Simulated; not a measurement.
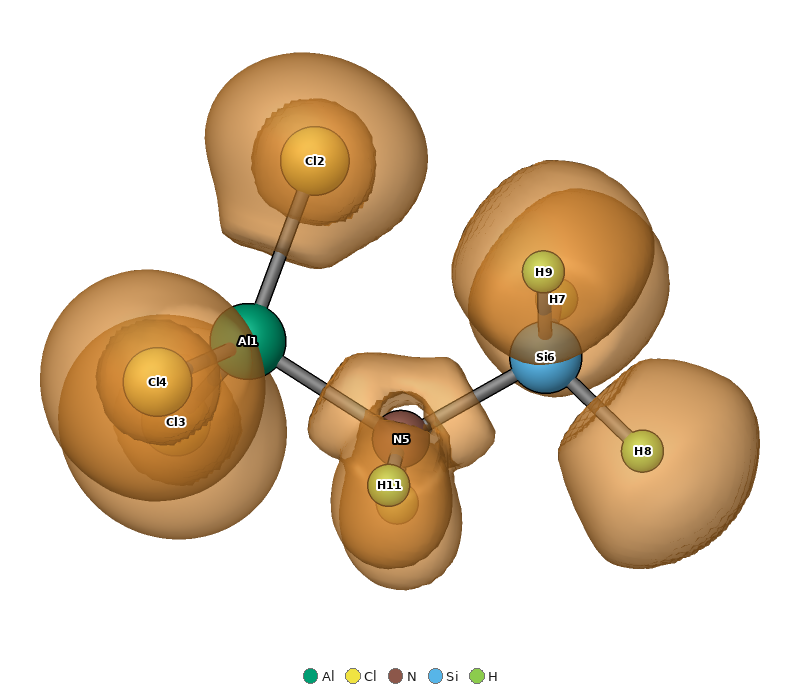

AlCl3H5NSi. Isosurface of the ELF at 0.75 (orange), seen across its widest extent. Core shells and regions of very low density are left out.

Geometry: PBE-D3(BJ)/def2-SVP.

Level of theory: isolated molecule in a Gaussian basis; Kohn-Sham density functional theory, functional PBE0.

Input file:

```
crystal:
  periodic: [false, false, false]
  atoms:
    - symbol: Al
      position_ang: [0.494313, 2.133284, -0.688730]
    - symbol: Cl
      position_ang: [1.013671, 1.581924, 1.312449]
    - symbol: Cl
      position_ang: [2.103748, 2.197884, -2.091056]
    - symbol: Cl
      position_ang: [-1.011804, 3.634561, -0.885561]
    - symbol: N
      position_ang: [-0.509844, 0.509920, -1.349373]
    - symbol: Si
      position_ang: [-0.716880, -0.903252, -0.189254]
    - symbol: H
      position_ang: [0.651262, -1.393654, 0.142480]
    - symbol: H
      position_ang: [-1.491151, -1.951464, -0.936535]
    - symbol: H
      position_ang: [-1.500533, -0.396671, 0.973321]
    - symbol: H
      position_ang: [-0.007063, 0.223682, -2.206582]
    - symbol: H
      position_ang: [-1.423985, 0.878675, -1.662223]
basis:
  gaussian: {orbitals: def2-SVPD}
hamiltonian: {xc: {name: PBE0}}
output: {forces: true, orbitals: {seedname: orbitals}}
```

Run with:

```sh
dft run input.yaml --threads 2 --pin off --max-ram 4350MiB --events-out events.jsonl --progress --plain --runs-dir runs
```

Q: Where are the electrons localised?

A: The surface consists of three regions around hydrogen nuclei, three regions on Cl in which the atom's valence shell and bonds are merged and one joined region spread over several atoms (H, N), in which their bonds and any lone pairs are merged.

Values along some short contacts:
Si–N (1.84 Å): the ELF peaks at about 0.95 between the atoms (a shared but strongly polarised pair). Al–N (2.02 Å): the ELF peaks at about 0.95 between the atoms: a shared but strongly polarised pair.

Cost: the run behind this (11 atoms in its input) took 5.4 s on 2 threads of Intel Xeon 6975P-C (Granite Rapids). The host was shared with other jobs. The program was a development build.
